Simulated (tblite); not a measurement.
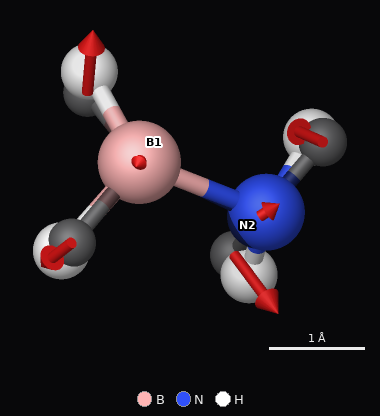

This is a relaxation of BNH4 (charge −1, multiplicity 2). The starting structure is drawn faded, the final one solid; red arrows show the displacements, 3 times their true length. The two geometries are superimposed by the best rigid fit.

Style: ball-and-stick. Shown at a tilt.

Level of theory: tblite 0.8.0, GFN2-xTB geometry optimisation, gas phase. 

**Atoms of which element are displaced furthest, and by how much?**

Hydrogen: up to 0.31 Å, against 0.09 Å for nitrogen.

**What happened in the run?**

An H atom moves most after the best rigid fit: 0.31 Å. Largest moves by element: H 0.31 Å, N 0.09 Å, B 0.05 Å. Near-neighbour distances that change, for instance: B–H 1.207 → 1.273 Å, B–H 1.192 → 1.250 Å, B–N 1.517 → 1.573 Å, H–N 1.041 → 1.021 Å. Bond angles that change, for instance: B–N–H 107.8° → 111.5°, H–N–H 107.9° → 104.9°, N–B–H 110.1° → 113.0°. Among other motions, groups turn about B–N by about 30°. Over 35 geometry steps the energy falls by 4.26 kcal/mol.

The GFN2-xTB geometry optimisation behind this (6 atoms in its input) took 0.11 s on one thread of Arm Neoverse N1, with a peak memory of 0.18 GiB. The host was shared, so the time is rough.
